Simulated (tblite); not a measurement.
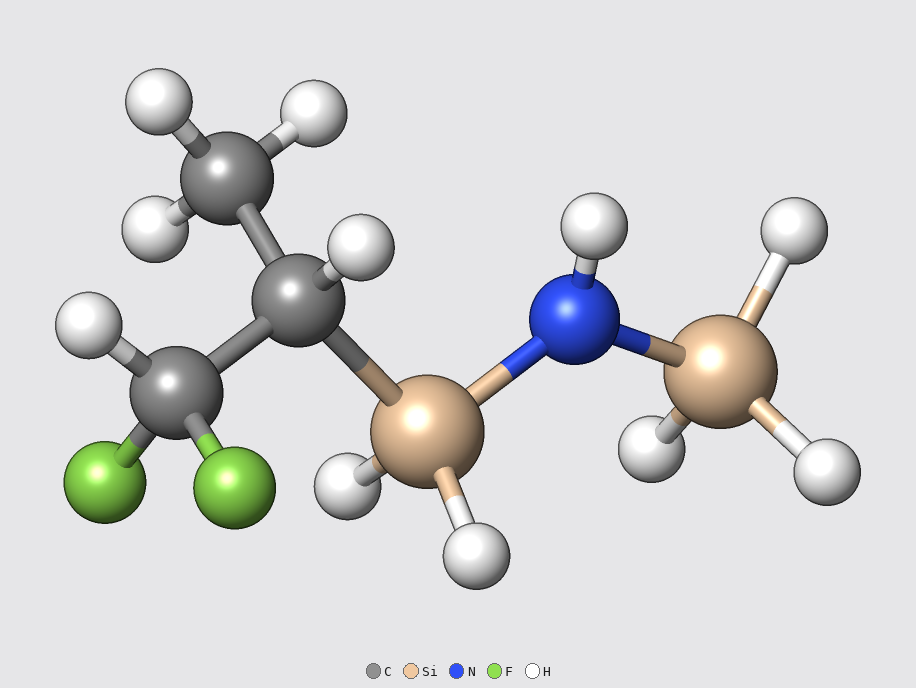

The picture comes from a calculation with tblite.

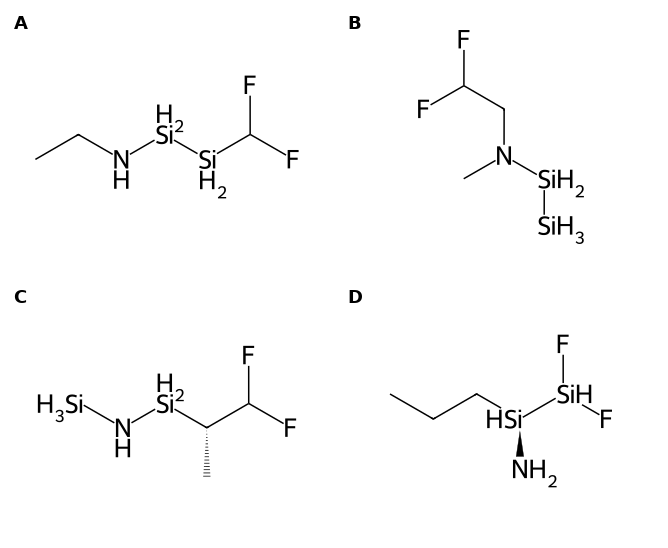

> The first picture shows one of the molecules drawn in the second. Which?

C, `C[C@H]([SiH2]N[SiH3])C(F)F`.

Timing: 4 timed runs behind this (inputs of 19 atoms) took 1.3 s of wall time each, on one thread of Arm Neoverse N1. The hosts were shared with other jobs, which can slow a run.
